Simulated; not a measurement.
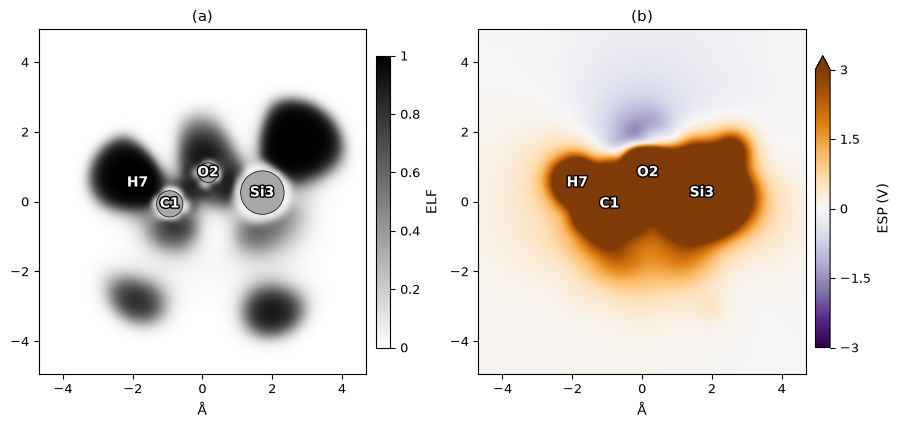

Figure. CH$_{8}$OSi$_{3}$. (a) electron localisation function; (b) electrostatic potential on the plane of atoms O2, C1 and H7. Grey discs cover the atomic cores in the ELF map.

Geometry: PBE0-D4/def2-TZVP.

All numbers below come from RKS PBE0-D4/def2-TZVPP.

```xyz
13

C    -0.7303    1.3255   -0.4329
O    -0.5036    0.4021   -1.4906
Si   -0.3903   -1.2248   -1.1797
Si    0.7898   -1.2438    0.8532
Si    0.5576    1.0840    0.9670
H    -1.7464    1.2155   -0.0306
H    -0.6649    2.3314   -0.8557
H    -1.7463   -1.8269   -1.0205
H     0.2773   -1.8328   -2.3560
H     2.1992   -1.7026    0.7499
H     0.0976   -1.9691    1.9512
H     1.8278    1.7703    0.6061
H     0.0526    1.6366    2.2535
```

Interpret the plot.

- The plane passes through C, O, Si and H nuclei.
- C–O (1.42 Å): the ELF peaks at about 0.85 between the atoms (a polar covalent bond).
- Si–O (1.66 Å): the ELF peaks at about 0.85 between the atoms (a shared but strongly polarised pair).
- C–H (1.09 Å): the ELF climbs to about 1 towards the hydrogen, as it does in any bond to H (an ordinary covalent bond to hydrogen).
- The ELF also peaks beside O2, away from the bonds: lone-pair regions.
- Outside the dense part of the molecule the potential is most negative (−1.5 V) near O2.

Cost: the PBE0-D4/def2-TZVPP single point behind this (13 atoms in its input) took 6.5 s of wall time on 4 threads of Intel Xeon Platinum 8375C. Command: `dft run in.yaml --threads 4 --pin off --events-out ev --progress --plain --max-ram 10444MiB`. The host was shared, and the program was a development build.
